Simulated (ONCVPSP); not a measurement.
# An ONCV potential for manganese, from input to tests

Aim: build the potential from the settings below, then test how well it stands in for the atom: other configurations, scattering, ghost states and the plane-wave cutoff that it needs.

Method: ONCVPSP 4.0.1, PBEsol, scalar-relativistic.

### Step 1. Settings

Typed settings, in words:

| Item | Value |
| --- | --- |
| element | manganese (Mn, Z = 25) |
| type | optimised norm-conserving Vanderbilt (ONCV) |
| frozen core | [Ne] |
| valence charge | 15 |
| reference configuration | 3s2 3p6 3d5 4s1 (charge +1) |
| partial waves | 3s+4s: rc 1.15 bohr, ncon 4, nbas 7, qcut 12.8 1/bohr, 2 projectors; 3p: rc 0.85 bohr, ncon 5, nbas 9, qcut 8.2 1/bohr, 2 projectors, debl 1.8 Ha; 3d: rc 1.40 bohr, ncon 4, nbas 9, qcut 10 1/bohr, 2 projectors, debl 2.8 Ha |
| local potential | polynomial inside 0.80 bohr (lpopt 5, dvloc0 0 Ha) |
| core correction | polynomial model core, fcfact 0.4 |

### Step 2. Generation

File Mn.dat:

```
# ATOM AND REFERENCE CONFIGURATION
# atsym  z   nc   nv     iexc    psfile
  Mn 25.00    3    4  -116133      upf
#
#   n    l    f
    1    0    2.00
    2    0    2.00
    2    1    6.00
    3    0    2.00
    3    1    6.00
    3    2    5.00
    4    0    1.00
#
# PSEUDOPOTENTIAL AND OPTIMIZATION
# lmax
    2
#
#   l,   rc,      ep,       ncon, nbas, qcut
    0    1.15    0.00    4    7   12.80
    1    0.85    0.00    5    9    8.20
    2    1.40    0.00    4    9   10.00
#
# LOCAL POTENTIAL
# lloc, lpopt,  rc(5),   dvloc0
    4    5    0.80    0.00
#
# VANDERBILT-KLEINMAN-BYLANDER PROJECTORs
# l, nproj, debl
    0    2    1.40
    1    2    1.80
    2    2    2.80
#
# MODEL CORE CHARGE
# icmod, fcfact, rcfact
    1    0.40    0.00
#
# LOG DERIVATIVE ANALYSIS
# epsh1, epsh2, depsh
   -5.00    5.00    0.04
#
# OUTPUT GRID
# rlmax, drl
    6.00    0.01
#
# TEST CONFIGURATIONS
# ncnf
    4
# nvcnf
#   n    l    f
    4
    3    0    2.00
    3    1    6.00
    3    2    5.00
    4    0    2.00
#
    4
    3    0    2.00
    3    1    6.00
    3    2    5.00
    4    0    0.00
#
    4
    3    0    2.00
    3    1    6.00
    3    2    4.00
    4    0    0.00
#
    4
    3    0    2.00
    3    1    6.00
    3    2    6.00
    4    0    1.00
#
```

Run with:

```
$ oncvpsp.x < Mn.dat > Mn.out
```

Output in Mn.out (without the consistency checks and plot data):

```text
ONCVPSP  (Optimized Norm-Conservinng Vanderbilt PSeudopotential)
scalar-relativistic version 4.0.1

#   n    l    f        energy (Ha)
    1    0    2.00    -2.3633229E+02
    2    0    2.00    -2.7606757E+01
    2    1    6.00    -2.3441860E+01
    3    0    2.00    -3.4498244E+00
    3    1    6.00    -2.3051207E+00
    3    2    5.00    -5.4883277E-01
    4    0    1.00    -4.3651714E-01

Reference configufation results
  iterations    26
  all-electron total energy (Ha)   -1.15685488D+03

Begin loop to  construct optimized pseudo wave functions
and semi-local pseudopoentials for all angular momenta

Calculating optimized projector #   1

 for l=   0

    Fraction of norm inside rc  0.838958
    Optimizing pswf for qcut=  12.79 a_B^-1,  ecut=  81.74 Ha
    Residual kinetic energy error=  1.34D-07 Ha

    Energy error per electron        Cutoff
         Ha          eV             Ha
         0.01000     0.27211       37.68
         0.00100     0.02721       49.09
         0.00010     0.00272       58.50
         0.00001     0.00027       66.56

Calculating optimized projector #   2

 for l=   0

    Fraction of norm inside rc  0.038446
    Optimizing pswf for qcut=  12.79 a_B^-1,  ecut=  81.74 Ha
    Residual kinetic energy error=  1.09D-08 Ha

    Energy error per electron        Cutoff
         Ha          eV             Ha
         0.01000     0.27211       27.01
         0.00100     0.02721       41.11
         0.00010     0.00272       52.46
         0.00001     0.00027       61.70

WARNING wellstate: negative energy specified for n= 4 l=  1
WARNING scattering state with energy  0.25000000
WARNING will be used for the first projector

   Wellstate for l =  1  n =  4
     eigenvalue =   0.2500
     asymptotic potential =   0.7500
     half-point radius =  2.1485

Calculating optimized projector #   1

 for l=   1

    Fraction of norm inside rc  0.492741
    Optimizing pswf for qcut=   8.21 a_B^-1,  ecut=  33.68 Ha
    Residual kinetic energy error=  4.16D-03 Ha

    Energy error per electron        Cutoff
         Ha          eV             Ha
         0.01000     0.27211       22.23
         0.00100     0.02721      110.49
         0.00010     0.00272      322.28
         0.00001     0.00027      371.32

Calculating optimized projector #   2

 for l=   1

    Fraction of norm inside rc  0.056073
    Optimizing pswf for qcut=   8.21 a_B^-1,  ecut=  33.68 Ha
    Residual kinetic energy error=  7.15D-04 Ha

    Energy error per electron        Cutoff
         Ha          eV             Ha
         0.01000     0.27211       18.12
         0.00100     0.02721       26.73
         0.00010     0.00272      261.09
         0.00001     0.00027      449.12

   Wellstate for l =  2  n =  5
     eigenvalue =   2.2512
     asymptotic potential =   2.7512
     half-point radius =  3.0133

Calculating optimized projector #   1

 for l=   2

    Fraction of norm inside rc  0.708783
    Optimizing pswf for qcut=   9.99 a_B^-1,  ecut=  49.90 Ha
    Residual kinetic energy error=  5.32D-05 Ha

    Energy error per electron        Cutoff
         Ha          eV             Ha
         0.01000     0.27211       36.29
         0.00100     0.02721       42.67
         0.00010     0.00272       48.23
         0.00001     0.00027      137.50

Calculating optimized projector #   2

 for l=   2

    Fraction of norm inside rc  0.086208
    Optimizing pswf for qcut=   9.99 a_B^-1,  ecut=  49.90 Ha
    Residual kinetic energy error=  2.08D-04 Ha

    Energy error per electron        Cutoff
         Ha          eV             Ha
         0.01000     0.27211       37.28
         0.00100     0.02721       45.14
         0.00010     0.00272       61.20
         0.00001     0.00027      179.79

Construct Vanderbilt / Kleinmman-Bylander projectors

B matrix Hermiticity error, ll=   0
   1   2    3.0499E-04

  Orthonormal projector coefficients  2.2543E+01  2.4874E+00

B matrix Hermiticity error, ll=   1
   1   2    3.1085E-04

  Orthonormal projector coefficients  3.0112E+01  6.2974E+00

B matrix Hermiticity error, ll=   2
   1   2   -2.1881E-04

  Orthonormal projector coefficients -4.8195E+00 -2.6954E+00

Model core correction analysis
  based on d2Exc/dn_idn_j

d2excae - all-electron derivatives

   -4.138085D-02   -3.804318D-02   -2.666119D-02   -1.749219D-03
   -3.814411D-02   -3.600442D-02   -2.554233D-02   -1.530518D-03
   -2.708605D-02   -2.592459D-02   -2.056256D-02   -1.040191D-03
   -2.107285D-03   -1.958975D-03   -1.487809D-03   -1.399626D-04

d2excps - pseudofunction derivatives with no core correction

   -4.340111D-02   -4.050064D-02   -2.955474D-02   -2.011888D-03
   -4.060146D-02   -3.811569D-02   -2.811972D-02   -1.801544D-03
   -2.997946D-02   -2.850189D-02   -2.217499D-02   -1.126152D-03
   -2.369913D-03   -2.229971D-03   -1.573780D-03   -1.638549D-04

rms 2nd derivative error    1.829389E-03

Polynomial model core charge

d2excps - pseudofunction derivatives with core correction

   -4.063427D-02   -3.790723D-02   -2.861840D-02   -1.751269D-03
   -3.800803D-02   -3.570271D-02   -2.725471D-02   -1.556409D-03
   -2.904303D-02   -2.763682D-02   -2.181574D-02   -1.035932D-03
   -2.109261D-03   -1.984803D-03   -1.483545D-03   -1.399741D-04

rms 2nd derivative error    9.931542E-04

Pseudoatom total energy -102.741509

Diagnostic tests using Vanderbilt-Kleinman-Bylander pseudopotentials
  1 or more projectors used as specified by nproj input data

   l    rcore       rmatch      e in        delta e   norm test  slope test

   0   1.1564548   1.1915673  -3.4498244  -0.0000089   1.0001602   1.0001716
   0   1.1564548   1.1915673  -0.4365171   0.0000087   1.0000757   1.0000657

   1   0.8523768   0.8782568  -2.3051207  -0.0000430   1.0001559   1.0002400
   1   0.8523768   0.8782568   0.2500000   0.0000301   1.0004080   1.0004080

   2   1.4004385   1.4429588  -0.5488328  -0.0000031   1.0000791   1.0000855
   2   1.4004385   1.4429588   2.2511672   0.0000582   1.0002087   1.0002087

 Testing for bound ghosts
   n   l    E NL Schr. Eq   E Basis Diag.   E Cutoff

   1   0       -3.449833       -3.449787    141.29
   2   0       -0.436508       -0.167935    141.29

   2   1       -2.305164       -2.294564    542.41

   3   2       -0.548836       -0.544641    225.94

 Testing for highly-localized positive-energy ghosts
       l    <radius>/rc     E Basis Diag.   E Cutoff

       0        0.989396       18.973406    141.29  WARNING - GHOST(+)

Test configuration 0

   n   l     f        eae           eps        diff
   1   0  2.0000 -236.33228963
   2   0  2.0000  -27.60675663
   2   1  6.0000  -23.44185977
   3   0  2.0000   -3.44982443   -3.44983332   -8.90D-06
   3   1  6.0000   -2.30512070   -2.30516370   -4.30D-05
   3   2  5.0000   -0.54883277   -0.54883585   -3.08D-06
   4   0  1.0000   -0.43651714   -0.43650845    8.69D-06

    Total energies and differences
      AE_ref= -1.15685488D+03  AE_tst= -1.15685488D+03  dif=  0.00D+00
      PS_ref= -1.02741509D+02  PS_tst= -1.02741509D+02  dif=  0.00D+00
      PSP excitation error=  0.00D+00

Test configuration 1

   n   l     f        eae           eps        diff
   1   0  2.0000 -236.02738122
   2   0  2.0000  -27.30869210
   2   1  6.0000  -23.14321383
   3   0  2.0000   -3.14736793   -3.14730796    6.00D-05
   3   1  6.0000   -2.00219575   -2.00225017   -5.44D-05
   3   2  5.0000   -0.24968332   -0.24944281    2.41D-04
   4   0  2.0000   -0.18833920   -0.18838232   -4.31D-05

    Total energies and differences
      AE_ref= -1.15685488D+03  AE_tst= -1.15716478D+03  dif= -3.10D-01
      PS_ref= -1.02741509D+02  PS_tst= -1.03051463D+02  dif= -3.10D-01
      PSP excitation error=  5.20D-05

Test configuration 2

   n   l     f        eae           eps        diff
   1   0  2.0000 -236.68849547
   2   0  2.0000  -27.95261735
   2   1  6.0000  -23.78859054
   3   0  2.0000   -3.80054274   -3.80075146   -2.09D-04
   3   1  6.0000   -2.65597507   -2.65609180   -1.17D-04
   3   2  5.0000   -0.89231028   -0.89272051   -4.10D-04

    Total energies and differences
      AE_ref= -1.15685488D+03  AE_tst= -1.15628482D+03  dif=  5.70D-01
      PS_ref= -1.02741509D+02  PS_tst= -1.02171466D+02  dif=  5.70D-01
      PSP excitation error=  1.56D-05

Test configuration 3

   n   l     f        eae           eps        diff
   1   0  2.0000 -237.38077616
   2   0  2.0000  -28.66941917
   2   1  6.0000  -24.50321923
   3   0  2.0000   -4.46683287   -4.46606938    7.63D-04
   3   1  6.0000   -3.31251177   -3.31193076    5.81D-04
   3   2  4.0000   -1.51270486   -1.50974052    2.96D-03

    Total energies and differences
      AE_ref= -1.15685488D+03  AE_tst= -1.15509120D+03  dif=  1.76D+00
      PS_ref= -1.02741509D+02  PS_tst= -1.00978663D+02  dif=  1.76D+00
      PSP excitation error=  8.32D-04

Test configuration 4

   n   l     f        eae           eps        diff
   1   0  2.0000 -235.87348933
   2   0  2.0000  -27.13322061
   2   1  6.0000  -22.96981109
   3   0  2.0000   -2.99064162   -2.99034937    2.92D-04
   3   1  6.0000   -1.85066743   -1.85024224    4.25D-04
   3   2  6.0000   -0.12463930   -0.12480186   -1.63D-04
   4   0  1.0000   -0.15217728   -0.15195995    2.17D-04

    Total energies and differences
      AE_ref= -1.15685488D+03  AE_tst= -1.15717824D+03  dif= -3.23D-01
      PS_ref= -1.02741509D+02  PS_tst= -1.03065035D+02  dif= -3.24D-01
      PSP excitation error=  1.67D-04
```

Run time: 5.2 s. Hardware: 1 thread, shared host.

The projector energies used in the p channel were -2.305, 0.250 Ha; the program set a typed value aside.

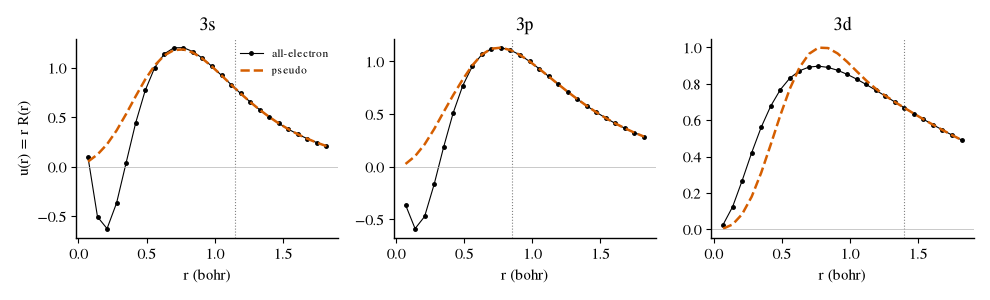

Bound waves of the atom and their pseudo partners (3s, 3p, 3d), with the matching radii dotted. The curves join 26 sampled radii, too few to resolve the innermost nodes.

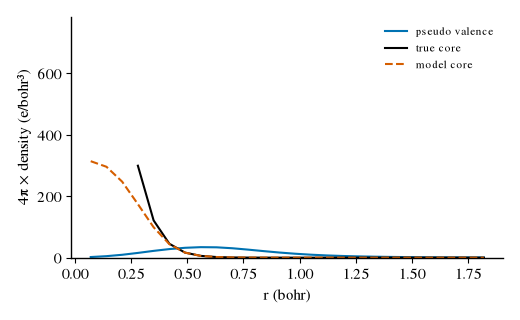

Valence density, true core and model core. The true core is left out near the nucleus, where the program caps it.

### Step 3. Transferability, from the output's test configurations

The tests as a table, with energies relative to 3s2 3p6 3d5 4s1.

| valence configuration | charge | ΔE all-electron (eV) | error AE − PS (meV) |
| --- | --- | --- | --- |
| 3s2 3p6 3d5 4s2 | 0 | -8.433 | +1.4 |
| 3s2 3p6 3d5 4s0 | +2 | 15.512 | +0.4 |
| 3s2 3p6 3d4 4s0 | +3 | 47.992 | +23 |
| 3s2 3p6 3d6 4s1 | 0 | -8.799 | +4.5 |

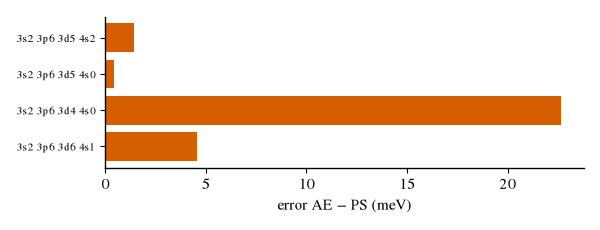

Error of the potential in each test configuration.

### Step 4. Logarithmic derivatives

Taken from the files of the generation run. The phase is arctan(r·R′/R) of the radial function R, unwrapped, with energies in Ha. A pole is an energy at which the radial function vanishes at the test radius. The pseudo phase is shifted by a multiple of π to meet the all-electron one at the reference energy. Levels narrower than the energy grid can be missing from the poles. The last column is the largest difference on the grid between −0.5 and +0.5 Ha.

```tsv
channel	radius (bohr)	reference (Ha)	poles AE	poles PS	window around the reference with phases within 0.05 rad (Ha)	largest difference near zero (rad)
s	1.17	-0.44	-1.72	-1.72	the whole range	0.000
p	0.86	-2.31	4.73	4.72	the whole range	0.000
d	1.42	-0.55	0.36	0.36	the whole range	0.000
```

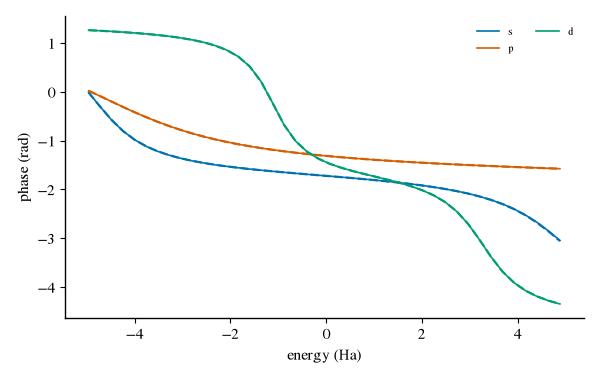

All-electron (solid) and pseudo (dashed) phases against energy.

### Step 5. Convergence and ghost test

From the same output: the cutoffs (Ha) at which the residual kinetic energy of the hardest occupied pseudo-wave falls to 1 and 0.1 mHa per electron are 110 Ha and 322 Ha.

The program's own ghost test: no bound ghost flagged; GHOST(+) flagged for s at 516.3 eV.

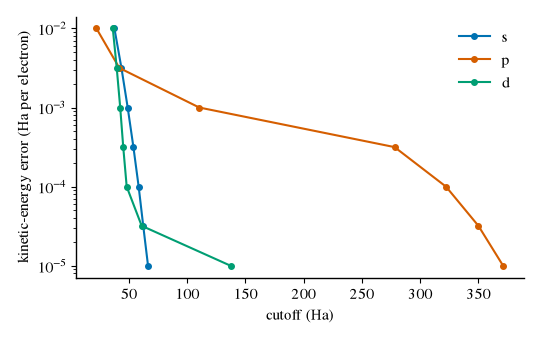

Convergence profile of the first projector's wave in each channel.

### Step 6. Summary of results

| quantity | value |
| --- | --- |
| cutoffs for 1 and 0.1 mHa per electron, occupied waves | 110 Ha and 322 Ha |
| bound ghosts | none found |
| GHOST(+) flags | s at 516 eV |
| largest test error (AE − PS) | +23 meV, for 3s2 3p6 3d4 4s0 |
| largest phase difference near zero energy, channels read | 0.000 rad |
| rms error of d²Exc/dn², without and with the model core | 1.83 and 0.99 mHa |
| projector energies reset by the program | p: -2.305, 0.250 Ha |

**Reading.** By total energies transferability is good: the largest error is 23 meV on 48.0 eV, for 3s2 3p6 3d4 4s0. By its cutoff, 110 Ha for the looser tolerance, it is very hard. The tighter tolerance needs 322 Ha, and converged work needs a cutoff nearer that. At the looser tolerance the 3p wave is the slowest; 3s needs 49 Ha. The program's ghost test flags no bound state. Near zero energy the phases of the channels with partial waves agree within 0.001 rad. The program also flags highly localised states, GHOST(+) (s). All of this concerns the isolated atom, not yet a solid.
